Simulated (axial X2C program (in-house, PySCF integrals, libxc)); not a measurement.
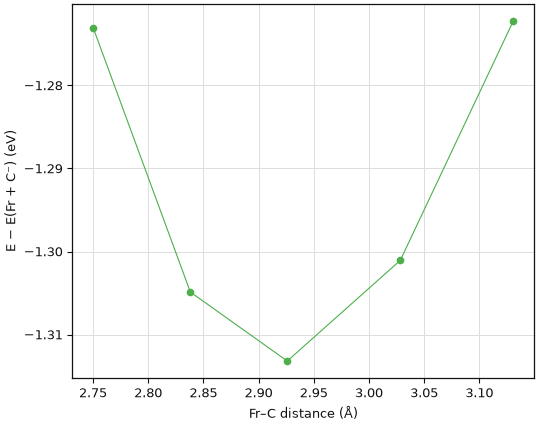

Figure 1. Energy at 5 bond lengths, for one set of occupations held fixed; the line joins the points. A polynomial of degree 3 through 5 points gives rₑ = 2.919 Å, ωₑ = 234.9 cm⁻¹ and Bₑ = 0.1737 cm⁻¹. The minimum lies 1.31 eV below Fr + C⁻, each computed as one determinant at the same level.

# FrC⁻: relativistic diatomic calculation

FrC⁻, single determinant with Ω = 1. Computed at this level: PBE0, two-component X2C with atomic mean-field Coulomb and Gaunt terms, Fr dyall-acv3z, C dyall-av3z (cores contracted) (axial X2C program (in-house, PySCF integrals, libxc)).

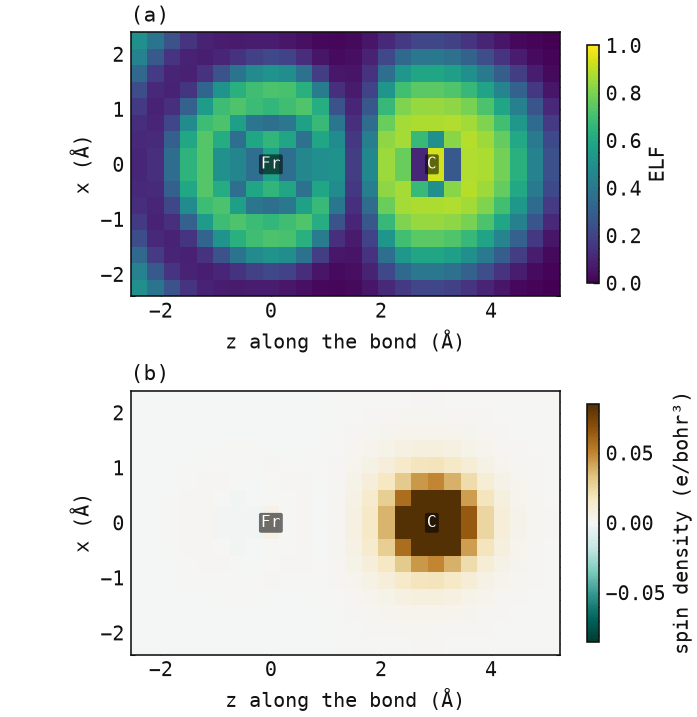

Figure 2. (a) electron localisation function; (b) spin density, in a plane that holds the axis, at 2.93 Å, on points 0.3 Å apart (one half computed, the other mirrored); the structure near the nuclei is finer than these points.

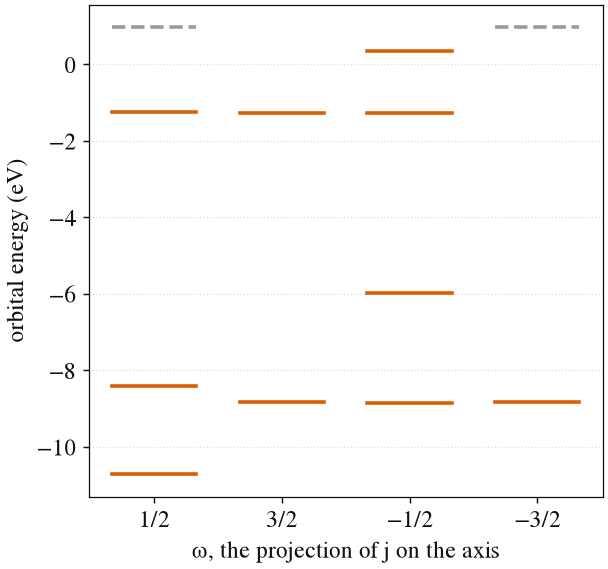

Figure 3. Orbital energies near the frontier at 2.93 Å, filled (solid) and empty (dashed). The highest filled spinor (−1/2; 69 % Fr s, 26 % Fr p) lies at 0.34 eV, the lowest empty one (1/2; 100 % Fr p) at 0.97 eV. A filled level above zero is held only by the finite basis .

These pictures come from the run below.

**Input**
```
{"zs": [87, 6], "q": -1, "bas": ["dyall-acv3z", "dyall-av3z"], "levels": ["PBE0", "HF", "TPSSh"], "cc": true, "r0": 2.85, "thr": -2.0, "nmax": 90, "npts": 10, "nst": 2, "ntry": 6}
```

The line is the task of a batch: nuclear charges, charge, bases, the levels to run, a first guess of the distance and further settings. This report covers PBE0 with spin-orbit coupling. The log is that of the reference distance 2.926 Å, started from orbitals converged before.

Launched within a batch (the task file carries these settings):
```bash
python <driver script> task.json out
```

**Log**
```
two-component X2C + atomic mean field  PBE0
basis functions 248  fitting functions 1266  grid points 5087
iter        total energy     max residual
   1     -24318.527900630     1.17e-05
   2     -24318.527900650     8.37e-06
   3     -24318.527900654     4.61e-06
   4     -24318.527900658     7.41e-07
   5     -24318.527900659     2.78e-07
converged
one-electron -33295.93680041  Coulomb 9352.28099079  exact exchange -109.37907904  xc functional -334.92391267  nuclear repulsion 94.40550379  atomic mean-field constant -24.97460312
```

**The points of the curve**

| R (Å) | E (hartree) | dipole (D; origin at the first atom, positive when the second is positive) | highest filled (eV) | lowest empty (eV) |
| --- | --- | --- | --- | --- |
| 2.750 | −24318.526429 | 2.05 | 0.38 | 0.94 |
| 2.838 | −24318.527595 | 1.10 | 0.36 | 0.96 |
| 2.926 | −24318.527901 | 0.19 | 0.34 | 0.97 |
| 3.028 | −24318.527455 | −0.83 | 0.32 | 0.98 |
| 3.131 | −24318.526395 | −1.80 | 0.30 | 0.99 |

**Summary**

- outcome: converged; a filled level lies above zero
- bond length rₑ: 2.919 Å
- ωₑ: 234.9 cm⁻¹
- energy at the minimum: −24318.52790 hartree
- depth below the fragments: 1.31 eV
- hardware: 1 CPU thread, shared host
- wall time: 16 s

**Notes**

The highest filled level (PBE0, up to 0.38 eV) lies above zero. That is common for anions, where the functional's self-interaction leaves the outer electrons unbound; only the finite basis holds them, so such levels depend on it. To bear in mind: 5 of the 10 points asked for were kept.
